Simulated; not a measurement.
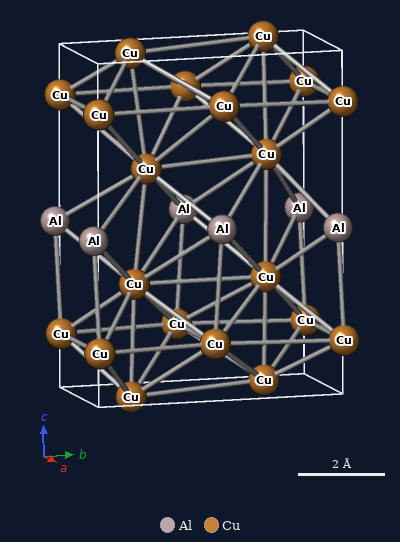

The structure as given in the input (ball-and-stick view of the cell of the calculation, seen slightly off an axis). An atom can appear more than once, as a periodic image.

**Geometry relaxation of AlCu5 (part 1 of 3)**

System: AlCu5 (P1, 12 atoms in the cell).
Method: DFT PBE, scalar-relativistic, plane waves, PAW.

The structure was made by a generator, so it may or may not be a known phase. The run did not end well.

**Input file**
```yaml
crystal:
  lattice:
    - [0.0325653438, -3.0053475816, 0.0114458197]
    - [-6.0669539509, 0.0651306876, 0.0033362181]
    - [0.0045441868, 0.0311801822, -8.1796167083]
  atoms:
    - { symbol: Al, position: [-0.001782214, -0.0178627845, 0.48437683] }
    - { symbol: Al, position: [-0.0029484696, 0.5083743875, 0.4980543787] }
    - { symbol: Cu, position: [0.0148390798, 0.0038206219, 0.1570346295] }
    - { symbol: Cu, position: [-0.0540684778, 0.4868380783, 0.162566431] }
    - { symbol: Cu, position: [0.545397372, 0.7571362832, 0.3244492569] }
    - { symbol: Cu, position: [0.4568209448, 0.2335069768, 0.3174423957] }
    - { symbol: Cu, position: [0.55128337, 0.760812988, 0.680966377] }
    - { symbol: Cu, position: [0.4851093984, 0.2790522933, 0.6533432876] }
    - { symbol: Cu, position: [0.0132084092, 0.0012990973, 0.8523348725] }
    - { symbol: Cu, position: [0.0216436277, 0.5131554546, 0.8571995848] }
    - { symbol: Cu, position: [0.4995769512, 0.7566891809, 0.021160249] }
    - { symbol: Cu, position: [0.4709200084, 0.2171774226, -0.0089282927] }
basis:
  ecutwfc: 420
kpoints:
  mp_grid: { grid: [8, 4, 4] }
hamiltonian:
  xc: pbe
scf:
  occupations: { method: gaussian, width: 0.2 }
  lower_state_search: "off"
output:
  forces: true
  stress: true
  eigenvalues: true
relax:
  adjacent_minimum: "off"
  f_tol: 0.025
  max_steps: 60
  cell: { stress_tol: 0.25 }
```

Machine: 4 threads of Intel Xeon @ 2.50GHz (Skylake/Cascade Lake), 256 GiB of memory available, shared host.

Run as:
```bash
dft run input.yaml --threads 4 --pin off --max-ram 8192MiB --backend cpu --events-out ev --progress --plain --runs-dir out
```

**The program's output**
```
Engine: dft, x86_64-unknown-linux-gnu
Pseudopotentials: kind: paw
Pseudopotential: Al, paw, valence charge 3, recommended cutoff 420 eV (normal), Al.paw
Pseudopotential: Cu, paw, valence charge 19, recommended cutoff 420 eV (normal), Cu.paw
Functional definition: PBE
  parameter kappa = 0.804
  parameter beta = 0.06672455060314922
  exchange = pbe_x(kappa = kappa, mu = beta*pi^2/3)
  correlation = pbe_c(beta = beta)
Crystal: 12 atoms, lattice volume = 149.122 Å³
Basis set: ecut = 420 eV, 2889 PW (Γ), exchange–correlation on 48×90×120 points (8 copies of the dense FFT grid, shifted against one another)
Bands: 118, of which v1, the nominal top of the filled ones, is band 98 counted from 1 (97 counted from 0)
Symmetry: 1 space group operations
Space group: P1 (ITA 1), of the structure as read, at distance tolerance 5.3e-5 Å
k-points: 68 of 128 (time reversal used)
Non-local potential: Al, projectors of the file, l = 0: 2, l = 1: 2, l = 2: 1
Non-local potential: Cu, projectors of the file, l = 0: 3, l = 1: 2, l = 2: 3, l = 3: 1
PAW form: soft (Blöchl's): semilocal exchange-correlation on the pseudo side does not see the compensation charge
PAW one-centre angular grid: Al, 110 points (default); XC on 64 Gauss nodes
PAW one-centre angular grid: Cu, 590 points (default); XC on 64 Gauss nodes
Initial density: superposition of atomic densities (neutral atoms: chi_scale 0, normalization atom), corrected by the library's trained network
Initial wavefunctions: pseudopotential atomic-orbital guess
Functional: x = pbe(κ = 0.804, μ = 0.2195149727645171), c = pbe(β = 0.06672455060314922)
SCF iter   1: F=—  HF=-67326.579651 eV  |F-HF|=—  |Δ(HF+E_count)|=         —  Δρ=2.65e-3  dr2=1.16e-2  ethr=1.77e-3  ⟨swp⟩=5.0  Hψ=28045  notcnv=0  defer=31
preconditioner: auto → Kerker (q_TF=auto, 2.855 Å⁻¹)  [metal: Δε(μ)=0.000 eV  Ē_g=8.976 eV  σ=0.200 eV  W_gap=0.00  n_scr=60 (ndim 8)  ℏωp=32.8 eV  f_vac=0.001  D(μ)=3.44/eV (n_scr^D=14)]
SCF iter   2: F=—  HF=-67326.578941 eV  |F-HF|=—  |Δ(HF+E_count)|=   7.10e-4  Δρ=1.05e-3  dr2=2.87e-3  ethr=5.92e-6  ⟨swp⟩=1.7  Hψ=9688  notcnv=0  defer=34
SCF iter   3: F=—  HF=-67326.578724 eV  |F-HF|=—  |Δ(HF+E_count)|=   2.17e-4  Δρ=7.15e-4  dr2=1.52e-3  ethr=1.47e-6  ⟨swp⟩=2.1  Hψ=12630  notcnv=0  defer=34
SCF iter   4: F=—  HF=-67326.578566 eV  |F-HF|=—  |Δ(HF+E_count)|=   1.58e-4  Δρ=1.64e-4  dr2=2.48e-4  ethr=7.76e-7  ⟨swp⟩=1.4  Hψ=7923  notcnv=0  defer=34
SCF iter   5: F=—  HF=-67326.578544 eV  |F-HF|=—  |Δ(HF+E_count)|=   2.18e-5  Δρ=1.13e-4  dr2=2.24e-5  ethr=1.27e-7  ⟨swp⟩=2.3  Hψ=9317  notcnv=0  defer=34
SCF iter   6: F=—  HF=-67326.578540 eV  |F-HF|=—  |Δ(HF+E_count)|=   3.51e-6  Δρ=9.10e-5  dr2=1.04e-5  ethr=1.14e-8  ⟨swp⟩=2.0  Hψ=13920  notcnv=0  defer=34
SCF iter   7: F=—  HF=-67326.578539 eV  |F-HF|=—  |Δ(HF+E_count)|=   1.34e-6  Δρ=1.64e-5  dr2=1.21e-6  ethr=5.30e-9  ⟨swp⟩=2.0  Hψ=13204  notcnv=0  defer=34
SCF iter   8: F=—  HF=-67326.578539 eV  |F-HF|=—  |Δ(HF+E_count)|=   1.34e-7  Δρ=1.14e-5  dr2=2.35e-7  ethr=6.19e-10  ⟨swp⟩=2.0  Hψ=13263  notcnv=0  defer=34
SCF iter   9: F=-67326.578539 eV  HF=-67326.578539 eV  |F-HF|=2.48e-8  |Δ(HF+E_count)|=   2.35e-8  Δρ=3.31e-6  dr2=2.11e-8  ethr=5.10e-11  ⟨swp⟩=8.6  Hψ=34411  notcnv=0
SCF 1 converged in 9 iterations: F = -67326.578539 eV  dr2 = 2.11e-8
  greatest PAW one-centre occupation: 1.000 electrons in one spin orbital (limit 2), on the Cu atom at site 9 (counted from 0), in its partial waves of l = 0
relax step   1: F+E_penalty+E_count = -67326.57853886 eV  Δ(F+E_penalty+E_count) = +0.000e0 eV  max|allowed force component| = 2.052e0 eV/Å  Δτ_max = 0.0000 Å  P = +3.898 GPa  Ω = 149.122 Å³  (9 SCF iters, dr2 threshold 1.00e-7 eV, accepted)
Crystal: 12 atoms, lattice volume = 147.804 Å³
Basis set: ecut = 420 eV, 2859 PW (Γ), exchange–correlation on 48×90×120 points (8 copies of the dense FFT grid, shifted against one another)
Initial density: handed on by an earlier stage of this run
Initial wavefunctions: those handed on with the density
iter 1 solved again at ethr=9.03e-5 eV; its pass at ethr=3.10e-3 eV (dr2=1.77e-1 eV) is discarded
SCF iter   1: F=—  HF=-67327.311621 eV  |F-HF|=—  |Δ(HF+E_count)|=         —  Δρ=1.43e-2  dr2=1.77e-1  ethr=9.03e-5  ⟨swp⟩=1.5  Hψ=34735  notcnv=0
preconditioner: auto → Kerker (q_TF=auto, 2.860 Å⁻¹)  [metal: Δε(μ)=0.007 eV  Ē_g=8.989 eV  σ=0.200 eV  W_gap=0.02  n_scr=60 (ndim 8)  ℏωp=32.9 eV  f_vac=0.001  D(μ)=3.40/eV (n_scr^D=14)]
SCF iter   2: F=—  HF=-67327.263802 eV  |F-HF|=—  |Δ(HF+E_count)|=   4.78e-2  Δρ=7.27e-3  dr2=6.09e-2  ethr=9.03e-5  ⟨swp⟩=1.0  Hψ=8024  notcnv=0
SCF iter   3: F=—  HF=-67327.244700 eV  |F-HF|=—  |Δ(HF+E_count)|=   1.91e-2  Δρ=3.25e-3  dr2=1.54e-2  ethr=3.10e-5  ⟨swp⟩=2.0  Hψ=13798  notcnv=0
SCF iter   4: F=—  HF=-67327.241348 eV  |F-HF|=—  |Δ(HF+E_count)|=   3.35e-3  Δρ=8.87e-4  dr2=3.48e-3  ethr=7.88e-6  ⟨swp⟩=2.0  Hψ=11384  notcnv=0
SCF iter   5: F=—  HF=-67327.240883 eV  |F-HF|=—  |Δ(HF+E_count)|=   4.65e-4  Δρ=2.10e-4  dr2=1.96e-4  ethr=1.78e-6  ⟨swp⟩=1.1  Hψ=8028  notcnv=0
SCF iter   6: F=—  HF=-67327.240870 eV  |F-HF|=—  |Δ(HF+E_count)|=   1.24e-5  Δρ=2.35e-4  dr2=1.00e-4  ethr=1.00e-7  ⟨swp⟩=2.0  Hψ=11562  notcnv=0
SCF iter   7: F=—  HF=-67327.240856 eV  |F-HF|=—  |Δ(HF+E_count)|=   1.45e-5  Δρ=9.91e-5  dr2=1.26e-5  ethr=5.13e-8  ⟨swp⟩=2.0  Hψ=11412  notcnv=0
SCF iter   8: F=—  HF=-67327.240853 eV  |F-HF|=—  |Δ(HF+E_count)|=   2.53e-6  Δρ=1.68e-5  dr2=1.39e-6  ethr=6.41e-9  ⟨swp⟩=2.0  Hψ=11467  notcnv=0
SCF iter   9: F=-67327.240853 eV  HF=-67327.240853 eV  |F-HF|=1.56e-7  |Δ(HF+E_count)|=   6.72e-8  Δρ=6.83e-6  dr2=1.79e-7  ethr=6.12e-10  ⟨swp⟩=4.3  Hψ=25219  notcnv=0
SCF 2 converged in 9 iterations: F = -67327.240853 eV  dr2 = 1.79e-7
relax step   2: F+E_penalty+E_count = -67327.24085293 eV  Δ(F+E_penalty+E_count) = -6.623e-1 eV  max|allowed force component| = 1.250e0 eV/Å  Δτ_max = 0.0988 Å  P = +2.634 GPa  Ω = 147.804 Å³  energy of the carried Pulay correction = +8.987e-4 eV  (9 SCF iters, dr2 threshold 1.20e-6 eV, accepted)
Crystal: 12 atoms, lattice volume = 149.388 Å³
Basis set: ecut = 420 eV, 2935 PW (Γ), exchange–correlation on 48×90×120 points (8 copies of the dense FFT grid, shifted against one another)
iter 1 solved again at ethr=2.48e-4 eV; its pass at ethr=3.10e-3 eV (dr2=4.86e-1 eV) is discarded
SCF iter   1: F=—  HF=-67327.949388 eV  |F-HF|=—  |Δ(HF+E_count)|=         —  Δρ=2.49e-2  dr2=4.89e-1  ethr=2.48e-4  ⟨swp⟩=1.7  Hψ=41222  notcnv=0
preconditioner: auto → Kerker (q_TF=auto, 2.855 Å⁻¹)  [metal: Δε(μ)=0.015 eV  Ē_g=8.949 eV  σ=0.200 eV  W_gap=0.04  n_scr=60 (ndim 8)  ℏωp=32.7 eV  f_vac=0.001  D(μ)=3.48/eV (n_scr^D=16)]
SCF iter   2: F=—  HF=-67327.802258 eV  |F-HF|=—  |Δ(HF+E_count)|=   1.47e-1  Δρ=1.34e-2  dr2=1.71e-1  ethr=2.48e-4  ⟨swp⟩=1.6  Hψ=8254  notcnv=0
SCF iter   3: F=—  HF=-67327.741016 eV  |F-HF|=—  |Δ(HF+E_count)|=   6.12e-2  Δρ=5.68e-3  dr2=3.76e-2  ethr=8.74e-5  ⟨swp⟩=2.0  Hψ=13841  notcnv=0
SCF iter   4: F=—  HF=-67327.731337 eV  |F-HF|=—  |Δ(HF+E_count)|=   9.68e-3  Δρ=1.31e-3  dr2=6.53e-3  ethr=1.92e-5  ⟨swp⟩=2.0  Hψ=12413  notcnv=0
SCF iter   5: F=—  HF=-67327.730410 eV  |F-HF|=—  |Δ(HF+E_count)|=   9.27e-4  Δρ=4.55e-4  dr2=7.39e-4  ethr=3.33e-6  ⟨swp⟩=2.4  Hψ=12066  notcnv=0
SCF iter   6: F=—  HF=-67327.730428 eV  |F-HF|=—  |Δ(HF+E_count)|=   1.81e-5  Δρ=1.75e-4  dr2=1.96e-4  ethr=3.77e-7  ⟨swp⟩=2.0  Hψ=12028  notcnv=0
SCF iter   7: F=—  HF=-67327.730427 eV  |F-HF|=—  |Δ(HF+E_count)|=   8.12e-7  Δρ=3.01e-4  dr2=1.14e-4  ethr=9.98e-8  ⟨swp⟩=2.0  Hψ=13921  notcnv=0
SCF iter   8: F=—  HF=-67327.730402 eV  |F-HF|=—  |Δ(HF+E_count)|=   2.49e-5  Δρ=5.49e-5  dr2=9.11e-6  ethr=5.80e-8  ⟨swp⟩=2.0  Hψ=11566  notcnv=0
SCF iter   9: F=-67327.730403 eV  HF=-67327.730404 eV  |F-HF|=8.60e-7  |Δ(HF+E_count)|=   1.64e-6  Δρ=1.74e-5  dr2=9.87e-7  ethr=6.12e-10  ⟨swp⟩=5.4  Hψ=38939  notcnv=0
SCF 3 converged in 9 iterations: F = -67327.730403 eV  dr2 = 9.87e-7
  greatest PAW one-centre occupation: 1.000 electrons in one spin orbital (limit 2), on the Cu atom at site 2 (counted from 0), in its partial waves of l = 0
relax step   3: F+E_penalty+E_count = -67327.73040281 eV  Δ(F+E_penalty+E_count) = -4.895e-1 eV  max|allowed force component| = 4.842e-2 eV/Å  Δτ_max = 0.1654 Å  P = -0.589 GPa  Ω = 149.388 Å³  energy of the carried Pulay correction = -1.805e-4 eV  (9 SCF iters, dr2 threshold 1.20e-6 eV, accepted)
Crystal: 12 atoms, lattice volume = 147.999 Å³
Basis set: ecut = 420 eV, 2911 PW (Γ), exchange–correlation on 48×90×120 points (8 copies of the dense FFT grid, shifted against one another)
iter 1 solved again at ethr=3.01e-5 eV; its pass at ethr=3.10e-3 eV (dr2=5.90e-2 eV) is discarded
SCF iter   1: F=—  HF=-67327.790523 eV  |F-HF|=—  |Δ(HF+E_count)|=         —  Δρ=6.30e-3  dr2=5.92e-2  ethr=3.01e-5  ⟨swp⟩=2.2  Hψ=46314  notcnv=0
preconditioner: auto → Kerker (q_TF=auto, 2.859 Å⁻¹)  [metal: Δε(μ)=0.006 eV  Ē_g=9.038 eV  σ=0.200 eV  W_gap=0.02  n_scr=52 (ndim 8)  ℏωp=32.9 eV  f_vac=0.001  D(μ)=3.33/eV (n_scr^D=16)]
SCF iter   2: F=—  HF=-67327.783143 eV  |F-HF|=—  |Δ(HF+E_count)|=   7.38e-3  Δρ=2.61e-3  dr2=1.91e-2  ethr=3.01e-5  ⟨swp⟩=1.4  Hψ=9014  notcnv=0
SCF iter   3: F=—  HF=-67327.780934 eV  |F-HF|=—  |Δ(HF+E_count)|=   2.21e-3  Δρ=1.11e-3  dr2=6.74e-3  ethr=9.72e-6  ⟨swp⟩=1.1  Hψ=8141  notcnv=0
SCF iter   4: F=—  HF=-67327.780497 eV  |F-HF|=—  |Δ(HF+E_count)|=   4.37e-4  Δρ=4.78e-4  dr2=1.30e-3  ethr=3.44e-6  ⟨swp⟩=2.0  Hψ=10636  notcnv=0
SCF iter   5: F=—  HF=-67327.780327 eV  |F-HF|=—  |Δ(HF+E_count)|=   1.70e-4  Δρ=2.44e-4  dr2=8.79e-5  ethr=6.62e-7  ⟨swp⟩=1.2  Hψ=8441  notcnv=0
SCF iter   6: F=—  HF=-67327.780375 eV  |F-HF|=—  |Δ(HF+E_count)|=   4.80e-5  Δρ=1.88e-4  dr2=5.82e-5  ethr=4.48e-8  ⟨swp⟩=2.1  Hψ=14726  notcnv=0
SCF iter   7: F=—  HF=-67327.780366 eV  |F-HF|=—  |Δ(HF+E_count)|=   9.07e-6  Δρ=4.05e-5  dr2=1.72e-6  ethr=2.97e-8  ⟨swp⟩=2.0  Hψ=11088  notcnv=0
SCF iter   8: F=-67327.780365 eV  HF=-67327.780366 eV  |F-HF|=3.16e-7  |Δ(HF+E_count)|=   3.92e-7  Δρ=8.84e-6  dr2=1.90e-7  ethr=6.12e-10  ⟨swp⟩=7.4  Hψ=39125  notcnv=0
SCF 4 converged in 8 iterations: F = -67327.780365 eV  dr2 = 1.90e-7
  greatest PAW one-centre occupation: 1.000 electrons in one spin orbital (limit 2), on the Cu atom at site 11 (counted from 0), in its partial waves of l = 0
relax step   4: F+E_penalty+E_count = -67327.78036538 eV  Δ(F+E_penalty+E_count) = -4.996e-2 eV  max|allowed force component| = 3.938e-2 eV/Å  Δτ_max = 0.0140 Å  P = +0.655 GPa  Ω = 147.999 Å³  energy of the carried Pulay correction = +7.651e-4 eV  (8 SCF iters, dr2 threshold 1.20e-6 eV, accepted)
Crystal: 12 atoms, lattice volume = 147.098 Å³
iter 1 solved again at ethr=1.71e-5 eV; its pass at ethr=3.10e-3 eV (dr2=3.36e-2 eV) is discarded
SCF iter   1: F=—  HF=-67327.788914 eV  |F-HF|=—  |Δ(HF+E_count)|=         —  Δρ=5.42e-3  dr2=3.37e-2  ethr=1.71e-5  ⟨swp⟩=2.4  Hψ=48056  notcnv=0
preconditioner: auto → Kerker (q_TF=auto, 2.862 Å⁻¹)  [metal: Δε(μ)=0.007 eV  Ē_g=9.095 eV  σ=0.200 eV  W_gap=0.02  n_scr=54 (ndim 8)  ℏωp=33.0 eV  f_vac=0.001  D(μ)=3.75/eV (n_scr^D=20)]
SCF iter   2: F=—  HF=-67327.783757 eV  |F-HF|=—  |Δ(HF+E_count)|=   5.16e-3  Δρ=2.45e-3  dr2=9.76e-3  ethr=1.71e-5  ⟨swp⟩=2.0  Hψ=11620  notcnv=0
SCF iter   3: F=—  HF=-67327.782361 eV  |F-HF|=—  |Δ(HF+E_count)|=   1.40e-3  Δρ=1.18e-3  dr2=3.53e-3  ethr=4.98e-6  ⟨swp⟩=2.1  Hψ=11909  notcnv=0
SCF iter   4: F=—  HF=-67327.781979 eV  |F-HF|=—  |Δ(HF+E_count)|=   3.82e-4  Δρ=3.26e-4  dr2=5.22e-4  ethr=1.80e-6  ⟨swp⟩=2.1  Hψ=12196  notcnv=0
SCF iter   5: F=—  HF=-67327.781890 eV  |F-HF|=—  |Δ(HF+E_count)|=   8.91e-5  Δρ=9.37e-5  dr2=2.71e-5  ethr=2.66e-7  ⟨swp⟩=1.1  Hψ=8032  notcnv=0
SCF iter   6: F=—  HF=-67327.781892 eV  |F-HF|=—  |Δ(HF+E_count)|=   2.02e-6  Δρ=9.09e-5  dr2=1.78e-5  ethr=1.38e-8  ⟨swp⟩=2.0  Hψ=14651  notcnv=0
SCF iter   7: F=—  HF=-67327.781890 eV  |F-HF|=—  |Δ(HF+E_count)|=   2.00e-6  Δρ=5.29e-5  dr2=2.68e-6  ethr=9.09e-9  ⟨swp⟩=2.0  Hψ=11460  notcnv=0
SCF iter   8: F=-67327.781890 eV  HF=-67327.781890 eV  |F-HF|=1.21e-7  |Δ(HF+E_count)|=   5.48e-7  Δρ=7.52e-6  dr2=1.10e-7  ethr=6.12e-10  ⟨swp⟩=7.4  Hψ=35070  notcnv=0
SCF 5 converged in 8 iterations: F = -67327.781890 eV  dr2 = 1.10e-7
relax step   5: F+E_penalty+E_count = -67327.78188970 eV  Δ(F+E_penalty+E_count) = -1.524e-3 eV  max|allowed force component| = 5.985e-2 eV/Å  Δτ_max = 0.0112 Å  P = +1.220 GPa  Ω = 147.098 Å³  energy of the carried Pulay correction = +1.383e-3 eV  (8 SCF iters, dr2 threshold 1.20e-6 eV, accepted)
Crystal: 12 atoms, lattice volume = 148.378 Å³
Basis set: ecut = 420 eV, 2905 PW (Γ), exchange–correlation on 48×90×120 points (8 copies of the dense FFT grid, shifted against one another)
iter 1 solved again at ethr=1.28e-5 eV; its pass at ethr=3.10e-3 eV (dr2=2.51e-2 eV) is discarded
SCF iter   1: F=—  HF=-67327.803349 eV  |F-HF|=—  |Δ(HF+E_count)|=         —  Δρ=4.35e-3  dr2=2.53e-2  ethr=1.28e-5  ⟨swp⟩=2.2  Hψ=40200  notcnv=0
preconditioner: auto → Kerker (q_TF=auto, 2.858 Å⁻¹)  [metal: Δε(μ)=0.005 eV  Ē_g=9.093 eV  σ=0.200 eV  W_gap=0.01  n_scr=54 (ndim 8)  ℏωp=32.8 eV  f_vac=0.001  D(μ)=3.46/eV (n_scr^D=20)]
SCF iter   2: F=—  HF=-67327.799450 eV  |F-HF|=—  |Δ(HF+E_count)|=   3.90e-3  Δρ=1.51e-3  dr2=6.05e-3  ethr=1.28e-5  ⟨swp⟩=2.5  Hψ=11607  notcnv=0
SCF iter   3: F=—  HF=-67327.798378 eV  |F-HF|=—  |Δ(HF+E_count)|=   1.07e-3  Δρ=8.57e-4  dr2=2.73e-3  ethr=3.09e-6  ⟨swp⟩=1.1  Hψ=8318  notcnv=0
SCF iter   4: F=—  HF=-67327.798050 eV  |F-HF|=—  |Δ(HF+E_count)|=   3.28e-4  Δρ=2.48e-4  dr2=4.95e-4  ethr=1.40e-6  ⟨swp⟩=1.1  Hψ=8035  notcnv=0
SCF iter   5: F=—  HF=-67327.798000 eV  |F-HF|=—  |Δ(HF+E_count)|=   4.99e-5  Δρ=9.86e-5  dr2=3.89e-5  ethr=2.53e-7  ⟨swp⟩=1.2  Hψ=8089  notcnv=0
SCF iter   6: F=—  HF=-67327.797997 eV  |F-HF|=—  |Δ(HF+E_count)|=   2.94e-6  Δρ=9.99e-5  dr2=1.24e-5  ethr=1.98e-8  ⟨swp⟩=2.0  Hψ=11773  notcnv=0
SCF iter   7: F=-67327.797995 eV  HF=-67327.797996 eV  |F-HF|=4.43e-7  |Δ(HF+E_count)|=   1.87e-6  Δρ=3.13e-5  dr2=7.87e-7  ethr=6.12e-10  ⟨swp⟩=6.4  Hψ=41783  notcnv=0
SCF 6 converged in 7 iterations: F = -67327.797995 eV  dr2 = 7.87e-7
  greatest PAW one-centre occupation: 1.000 electrons in one spin orbital (limit 2), on the Cu atom at site 10 (counted from 0), in its partial waves of l = 0
```

Run time: the PBE cell relaxation behind this (12 atoms in its input) was stopped at its time limit after 9.6 min of wall time on 4 threads of Intel Xeon Platinum 8259CL (Skylake/Cascade Lake). The machine was shared, so the time is rough. The program was a development build.
